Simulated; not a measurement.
## Geometry relaxation, with input and output: CH$_{3}$BCl$_{3}$F$_{3}$Sn (part 2 of 2)

CH$_{3}$BCl$_{3}$F$_{3}$Sn; RKS PBE0-D4/def2-TZVP. The geometry is a transition state displaced along its imaginary mode. The reaction was set up to form B1–C6 and F2–Sn5 and to break B1–F2 and Sn5–C6 (atoms counted from 1 in the order of the input); sticks are drawn by distance alone.

Geometry of the input (Å):
```
B  0.3216  -1.5024  -0.1621
F  1.2756  -1.2204  0.7652
F  0.4747  -1.3151  -1.3556
F  -0.5195  -2.5708  0.2435
Sn 0.6374  1.0388  -0.2210
C  -1.1376  0.0487  0.4091
Cl -0.3922  2.2706  -1.9211
Cl 1.0125  2.3037  1.6798
Cl 2.7606  0.8233  -1.1235
H  -1.8490  -0.4785  -0.2735
H  -1.0700  -0.4661  1.4091
H  -1.5142  1.0682  0.5502
```

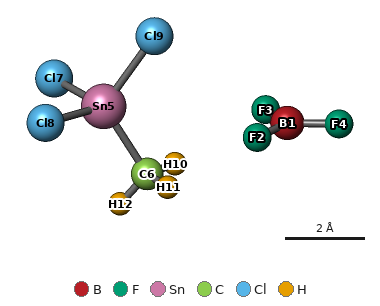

Fig. 1: The geometry at step 25 of the log (ball-and-stick view, seen at an oblique angle; atoms are numbered from 1 in the order of the input).

## Trajectory as extended XYZ, continued
```
12
Properties=species:S:1:pos:R:3:forces:R:3 step=4 energy=-53304.66566
B     0.3827   -1.9622   -0.1215    1.2839  -0.6912  -1.1565
F     1.3460   -1.5723    0.7077   -0.7575   0.0303  -0.3861
F     0.4682   -1.6572   -1.4317   -0.2700  -0.0399   1.4563
F    -0.4925   -2.8490    0.2703   -0.2471   0.2402   0.1040
Sn    0.5460    1.3860   -0.2087   -0.0129   0.0476  -0.0691
C    -1.1572    0.2477    0.4280   -0.0323   0.2143   0.1369
Cl   -0.3590    2.6168   -1.9397    0.0020   0.2109  -0.0159
Cl    1.0625    2.6095    1.6834   -0.0144   0.1262  -0.0450
Cl    2.6225    0.7984   -1.0438   -0.2394  -0.0189   0.1059
H    -1.6107   -0.3700   -0.3483    0.1266   0.0755  -0.0340
H    -0.9530   -0.3155    1.3417   -0.0386   0.0954  -0.0736
H    -1.8554    1.0680    0.6627    0.1997  -0.2904  -0.0229
12
Properties=species:S:1:pos:R:3:forces:R:3 step=6 energy=-53304.94504
B     0.4426   -2.2817   -0.1349    0.3306   0.7908  -0.8316
F     1.3304   -1.8018    0.7172   -0.3215  -0.3185  -0.3101
F     0.4565   -1.8601   -1.4067    0.0298  -0.4669   1.0893
F    -0.4878   -3.1031    0.2622   -0.0411  -0.1905   0.0627
Sn    0.4966    1.5575   -0.2112   -0.1310   0.1613   0.0800
C    -1.1285    0.3379    0.4289   -0.0500   0.0489  -0.1029
Cl   -0.3559    2.9288   -1.8744    0.0677  -0.0353   0.0404
Cl    1.0058    2.8914    1.6129    0.0420   0.0063  -0.0526
Cl    2.5172    0.7853   -1.0083   -0.1264  -0.0007   0.0391
H    -1.5007   -0.2862   -0.3855    0.0720   0.0486   0.0543
H    -0.8837   -0.2466    1.3163    0.0700   0.0619  -0.0706
H    -1.8926    1.0786    0.6835    0.0578  -0.1059   0.0019
12
Properties=species:S:1:pos:R:3:forces:R:3 step=9 energy=-53305.05953
B     0.4280   -2.5999   -0.1182   -0.0772   0.0775   0.1268
F     1.2811   -2.1083    0.7478    0.0172  -0.0691   0.0417
F     0.4303   -2.1643   -1.3519   -0.0080  -0.0291  -0.1485
F    -0.4589   -3.4878    0.2642    0.0639  -0.0162  -0.0197
Sn    0.4054    1.8634   -0.1712    0.0222  -0.0659  -0.0389
C    -1.0784    0.4690    0.3839   -0.0404  -0.0169   0.1296
Cl   -0.3611    3.2340   -1.8596    0.0048   0.0524  -0.0193
Cl    1.0159    3.2015    1.6050    0.0050   0.0266   0.0037
Cl    2.3208    0.8429   -0.9446    0.0479   0.0263  -0.0145
H    -1.3505   -0.1316   -0.4824    0.0178   0.0109  -0.0247
H    -0.6906   -0.1514    1.1931   -0.0202   0.0333  -0.0406
H    -1.9421    1.0326    0.7337   -0.0330  -0.0297   0.0044
12
Properties=species:S:1:pos:R:3:forces:R:3 step=12 energy=-53305.06604 accepted=F
B     0.4075   -2.7607   -0.1148   -0.1338  -0.1618   0.0585
F     1.1808   -2.1924    0.7844   -0.1515  -0.1333  -0.1048
F     0.3380   -2.2515   -1.3255   -0.0365  -0.1318   0.1923
F    -0.3157   -3.8194    0.2045    0.3164   0.4293  -0.1435
Sn    0.4011    1.9496   -0.1791   -0.0099  -0.0014   0.0150
C    -1.0711    0.5403    0.3931   -0.0277   0.0205  -0.0395
Cl   -0.3432    3.3538   -1.8552    0.0026  -0.0233   0.0099
Cl    1.0136    3.3061    1.5877    0.0001  -0.0190  -0.0134
Cl    2.3236    0.9356   -0.9544   -0.0104   0.0119   0.0046
H    -1.2978   -0.0857   -0.4701    0.0100   0.0168   0.0306
H    -0.6731   -0.0521    1.2154    0.0102  -0.0097   0.0028
H    -1.9639    1.0764    0.7138    0.0306   0.0018  -0.0125
12
Properties=species:S:1:pos:R:3:forces:R:3 step=14 energy=-53305.07080
B     0.4179   -2.7318   -0.1172    0.0240   0.0158  -0.0982
F     1.1828   -2.1666    0.7859   -0.0308   0.0000   0.0049
F     0.3406   -2.2200   -1.3245   -0.0141  -0.0244   0.0918
F    -0.2834   -3.7959    0.1879    0.0139   0.0064   0.0044
Sn    0.4087    1.9238   -0.1779   -0.0238  -0.0395   0.0089
C    -1.0855    0.5396    0.3970    0.0602   0.0193  -0.0285
Cl   -0.3440    3.3129   -1.8607    0.0071   0.0122  -0.0069
Cl    1.0245    3.2744    1.5911    0.0071  -0.0013  -0.0118
Cl    2.3256    0.9031   -0.9542    0.0046   0.0100   0.0025
H    -1.3268   -0.0862   -0.4605   -0.0027   0.0040  -0.0181
H    -0.7001   -0.0572    1.2216   -0.0049  -0.0027   0.0263
H    -1.9605    1.1038    0.7114   -0.0405   0.0002   0.0247
12
Properties=species:S:1:pos:R:3:forces:R:3 step=17 energy=-53305.07553
B     0.4107   -2.7483   -0.1144   -0.0579  -0.0878   0.0014
F     1.1125   -2.1408    0.8136   -0.0437  -0.0422  -0.0183
F     0.2794   -2.1972   -1.2986   -0.0114  -0.0365   0.0549
F    -0.1806   -3.8920    0.1477    0.1108   0.1607  -0.0369
Sn    0.4132    1.9276   -0.1805   -0.0121  -0.0149   0.0037
C    -1.0843    0.5508    0.3966    0.0083   0.0144  -0.0026
Cl   -0.3320    3.3196   -1.8652    0.0059   0.0064  -0.0045
Cl    1.0379    3.2801    1.5836    0.0060   0.0014  -0.0045
Cl    2.3306    0.9062   -0.9559    0.0018   0.0017   0.0009
H    -1.3276   -0.0732   -0.4617    0.0005  -0.0024  -0.0074
H    -0.7003   -0.0477    1.2208    0.0000  -0.0041   0.0072
H    -1.9597    1.1149    0.7138   -0.0082   0.0032   0.0061
12
Properties=species:S:1:pos:R:3:forces:R:3 step=20 energy=-53305.08257
B     0.4116   -2.7687   -0.1142   -0.0288  -0.1121   0.0060
F     1.0348   -2.1239    0.8441   -0.0348  -0.0307  -0.0104
F     0.2066   -2.1806   -1.2695   -0.0152  -0.0259   0.0346
F    -0.0255   -3.9905    0.0891    0.0795   0.1616  -0.0302
Sn    0.4161    1.9307   -0.1825   -0.0041  -0.0050   0.0034
C    -1.0944    0.5725    0.4002   -0.0080   0.0152   0.0005
Cl   -0.3090    3.3263   -1.8737    0.0075   0.0001  -0.0018
Cl    1.0586    3.2861    1.5733    0.0065   0.0005  -0.0036
Cl    2.3224    0.8823   -0.9515    0.0033   0.0016  -0.0014
H    -1.3432   -0.0504   -0.4571   -0.0040  -0.0055  -0.0050
H    -0.7145   -0.0295    1.2236    0.0019  -0.0035   0.0058
H    -1.9637    1.1457    0.7180   -0.0039   0.0034   0.0021
12
Properties=species:S:1:pos:R:3:forces:R:3 step=22 energy=-53305.08858
B     0.4332   -2.7866   -0.1213   -0.2528  -0.0399   0.0865
F     0.9546   -2.1098    0.8763    0.0349  -0.0768  -0.0638
F     0.1263   -2.1640   -1.2370    0.0746  -0.0982   0.0498
F     0.1552   -4.0630    0.0221    0.1459   0.2095  -0.0734
Sn    0.4189    1.9278   -0.1848   -0.0072  -0.0076   0.0030
C    -1.1131    0.5993    0.4053   -0.0290   0.0128   0.0084
Cl   -0.2786    3.3266   -1.8858    0.0177  -0.0058   0.0019
Cl    1.0843    3.2835    1.5629    0.0116  -0.0022  -0.0109
Cl    2.3042    0.8299   -0.9422   -0.0001   0.0156  -0.0014
H    -1.3735   -0.0229   -0.4490   -0.0019  -0.0043   0.0019
H    -0.7391   -0.0071    1.2281   -0.0007  -0.0073   0.0023
H    -1.9725    1.1865    0.7254    0.0071   0.0041  -0.0043
12
Properties=species:S:1:pos:R:3:forces:R:3 step=25 energy=-53305.09914 accepted=F
B     0.4596   -2.8189   -0.1388   -0.1132  -0.5336   0.0907
F     0.7828   -2.1268    0.9341   -0.0046  -0.2185  -0.2117
F    -0.0308   -2.1900   -1.1852    0.1213  -0.1665   0.1317
F     0.5726   -4.1424   -0.1451    0.0023   0.9363  -0.0121
Sn    0.4344    1.9032   -0.1851   -0.0826   0.0115   0.0266
C    -1.1648    0.6639    0.4309    0.0396  -0.0325   0.0244
Cl   -0.2146    3.3022   -1.9042    0.0170   0.0006  -0.0237
Cl    1.1469    3.2725    1.5332    0.0259  -0.0115  -0.0011
Cl    2.2846    0.7401   -0.9342   -0.0072  -0.0145   0.0089
H    -1.4371    0.0164   -0.4015    0.0045   0.0078   0.0301
H    -0.8320    0.0763    1.2867   -0.0245   0.0139  -0.0525
H    -2.0016    1.3035    0.7090    0.0217   0.0069  -0.0113
12
Properties=species:S:1:pos:R:3:forces:R:3 step=27 energy=-53305.11153
B     0.4526   -2.8016   -0.1333    0.0229  -0.1311  -0.0093
F     0.7917   -2.1145    0.9336   -0.0246  -0.0583  -0.0338
F    -0.0297   -2.1740   -1.1815    0.0064  -0.0549   0.0469
F     0.5742   -4.1098   -0.1440    0.0001   0.2547  -0.0050
Sn    0.4254    1.8997   -0.1851   -0.0077   0.0044   0.0057
C    -1.1661    0.6544    0.4293   -0.0097   0.0077   0.0086
Cl   -0.2028    3.2987   -1.9123    0.0079  -0.0053  -0.0063
Cl    1.1556    3.2616    1.5315    0.0093  -0.0045  -0.0010
Cl    2.2706    0.7215   -0.9253   -0.0039  -0.0091   0.0011
H    -1.4433    0.0156   -0.4073   -0.0014  -0.0029   0.0076
H    -0.8269    0.0583    1.2748   -0.0059  -0.0016  -0.0116
H    -2.0014    1.2901    0.7194    0.0064   0.0010  -0.0028
12
Properties=species:S:1:pos:R:3:forces:R:3 step=30 energy=-53305.13419
B     0.4898   -2.7309   -0.1451    0.3373  -0.2290  -0.1224
F     0.6372   -2.1016    0.9994   -0.0653  -0.1207  -0.0555
F    -0.1877   -2.1586   -1.1152   -0.0083  -0.1153   0.0890
F     1.0273   -3.9231   -0.3225   -0.2577   0.4791   0.0868
Sn    0.4379    1.8094   -0.1930   -0.0615   0.0347   0.0453
C    -1.2351    0.6909    0.4517    0.0088  -0.0200  -0.0175
Cl   -0.1060    3.2191   -1.9398    0.0284  -0.0318  -0.0283
Cl    1.2406    3.1754    1.4872    0.0329  -0.0170   0.0070
Cl    2.2101    0.4915   -0.8885   -0.0235   0.0139  -0.0046
H    -1.5598    0.0592   -0.3734   -0.0134   0.0008   0.0152
H    -0.9313    0.0820    1.3014   -0.0104   0.0019  -0.0021
H    -2.0231    1.3866    0.7378    0.0327   0.0033  -0.0128
12
Properties=species:S:1:pos:R:3:forces:R:3 step=33 energy=-53305.14825
B     0.5139   -2.6886   -0.1552    0.0432  -0.3341  -0.0011
F     0.5708   -2.1123    1.0262    0.0507  -0.0776  -0.1357
F    -0.2539   -2.1697   -1.0888    0.1274  -0.0701   0.0648
F     1.1695   -3.8113   -0.3802   -0.2066   0.5087   0.0659
Sn    0.4334    1.7877   -0.1857   -0.0102   0.0093  -0.0050
C    -1.2541    0.6948    0.4591   -0.0043   0.0032   0.0036
Cl   -0.0615    3.1721   -1.9668    0.0109  -0.0107   0.0044
Cl    1.2826    3.1370    1.4845    0.0086  -0.0084  -0.0063
Cl    2.1791    0.4331   -0.8831   -0.0076  -0.0256   0.0062
H    -1.5895    0.0649   -0.3629   -0.0048   0.0051   0.0074
H    -0.9619    0.0853    1.3123   -0.0092   0.0042  -0.0032
H    -2.0284    1.4070    0.7405    0.0019  -0.0040  -0.0010
12
Properties=species:S:1:pos:R:3:forces:R:3 step=35 energy=-53305.16495
B     0.5295   -2.6435   -0.1616    0.1685  -0.1867  -0.0570
F     0.5321   -2.1153    1.0431    0.0087  -0.0730  -0.0881
F    -0.2942   -2.1708   -1.0715    0.0671  -0.0696   0.0601
F     1.3129   -3.6647   -0.4405   -0.2342   0.3612   0.0804
Sn    0.4319    1.7485   -0.1840   -0.0086  -0.0019  -0.0027
C    -1.2820    0.7037    0.4692   -0.0031   0.0076   0.0061
Cl   -0.0174    3.1188   -1.9868    0.0098  -0.0020   0.0058
Cl    1.3247    3.0867    1.4716    0.0046  -0.0039  -0.0104
Cl    2.1368    0.3317   -0.8630    0.0074  -0.0321   0.0008
H    -1.6316    0.0759   -0.3481   -0.0092   0.0021   0.0014
H    -1.0036    0.0930    1.3260   -0.0107   0.0034   0.0027
H    -2.0391    1.4359    0.7455   -0.0003  -0.0050   0.0008
12
Properties=species:S:1:pos:R:3:forces:R:3 step=38 energy=-53305.16311 accepted=F
B     0.5572   -2.5260   -0.1746    0.8819   0.5161  -0.3493
F     0.4568   -2.1125    1.0723   -0.1004  -0.3501  -0.0605
F    -0.3669   -2.1645   -1.0409   -0.0334  -0.3395   0.1214
F     1.6181   -3.2118   -0.5716   -0.7656   0.1233   0.2974
Sn    0.4252    1.6279   -0.1841    0.0943  -0.0394  -0.0140
C    -1.3508    0.7114    0.4963   -0.0358   0.0116  -0.0040
Cl    0.1001    2.9734   -2.0301   -0.0109  -0.0116   0.0067
Cl    1.4311    2.9428    1.4230   -0.0158   0.0026   0.0055
Cl    2.0422    0.0737   -0.8068   -0.0351   0.0823  -0.0012
H    -1.7422    0.0893   -0.3072   -0.0031   0.0117   0.0115
H    -1.1101    0.1010    1.3651   -0.0002   0.0142  -0.0056
H    -2.0608    1.4953    0.7586    0.0239  -0.0212  -0.0080
12
Properties=species:S:1:pos:R:3:forces:R:3 step=41 energy=-53305.20096
B     0.5891   -2.4881   -0.1877   -0.0035   0.0006   0.0002
F     0.4586   -2.1283    1.0711    0.0108   0.0017   0.0304
F    -0.3646   -2.1810   -1.0402   -0.0125   0.0008  -0.0292
F     1.6018   -3.2256   -0.5642    0.0089  -0.0024  -0.0026
Sn    0.4288    1.6233   -0.1814   -0.0083   0.0125   0.0042
C    -1.3530    0.7158    0.4966   -0.0024  -0.0014  -0.0010
Cl    0.0953    2.9641   -2.0287    0.0023  -0.0031   0.0017
Cl    1.4257    2.9394    1.4295    0.0000  -0.0036  -0.0032
Cl    2.0407    0.0717   -0.8135    0.0035  -0.0075  -0.0018
H    -1.7488    0.0951   -0.3053   -0.0013   0.0036   0.0025
H    -1.1181    0.1070    1.3678   -0.0025   0.0034   0.0002
H    -2.0556    1.5066    0.7557    0.0050  -0.0049  -0.0014
12
Properties=species:S:1:pos:R:3:forces:R:3 step=43 energy=-53305.20104
B     0.5944   -2.4884   -0.1896    0.0039  -0.0002  -0.0025
F     0.4620   -2.1321    1.0705    0.0084  -0.0055   0.0041
F    -0.3611   -2.1845   -1.0421    0.0035  -0.0058  -0.0079
F     1.6110   -3.2211   -0.5675   -0.0164   0.0110   0.0067
Sn    0.4269    1.6213   -0.1807    0.0002  -0.0021  -0.0004
C    -1.3577    0.7198    0.4983    0.0002  -0.0001  -0.0007
Cl    0.0987    2.9600   -2.0300    0.0004  -0.0002  -0.0002
Cl    1.4287    2.9352    1.4284    0.0006  -0.0004   0.0002
Cl    2.0356    0.0647   -0.8117   -0.0012   0.0022   0.0003
H    -1.7563    0.0997   -0.3025    0.0003   0.0015  -0.0002
H    -1.1254    0.1116    1.3706    0.0004   0.0015   0.0003
H    -2.0569    1.5138    0.7563   -0.0003  -0.0020   0.0003
12
Properties=species:S:1:pos:R:3:forces:R:3 step=46 energy=-53305.20106
B     0.5941   -2.4880   -0.1894   -0.0033  -0.0020   0.0011
F     0.4620   -2.1328    1.0711    0.0014   0.0011   0.0017
F    -0.3615   -2.1857   -1.0423   -0.0002   0.0009  -0.0021
F     1.6107   -3.2199   -0.5671    0.0022  -0.0001  -0.0006
Sn    0.4268    1.6217   -0.1807   -0.0002   0.0005   0.0001
C    -1.3575    0.7198    0.4981    0.0001   0.0006   0.0000
Cl    0.0989    2.9604   -2.0301    0.0002   0.0003   0.0001
Cl    1.4292    2.9348    1.4286    0.0001  -0.0001  -0.0001
Cl    2.0350    0.0650   -0.8121    0.0001  -0.0003  -0.0002
H    -1.7557    0.0998   -0.3029   -0.0002  -0.0005  -0.0003
H    -1.1247    0.1117    1.3703    0.0000  -0.0005   0.0003
H    -2.0574    1.5130    0.7564   -0.0001   0.0001   0.0000
```

Timing: the PBE0-D4/def2-TZVP run behind this (12 atoms in its input) took 1.9 min of wall time on one NVIDIA H100 GPU, with 4 threads of AMD EPYC 7R13. Launch command: `dft run in.yaml --threads 4 --pin off --events-out ev --progress --plain --max-ram 66560MiB --backend cuda --devices 0, --max-vram 37GiB`. The host and GPU were shared, so the time is rough. The program was a development build.
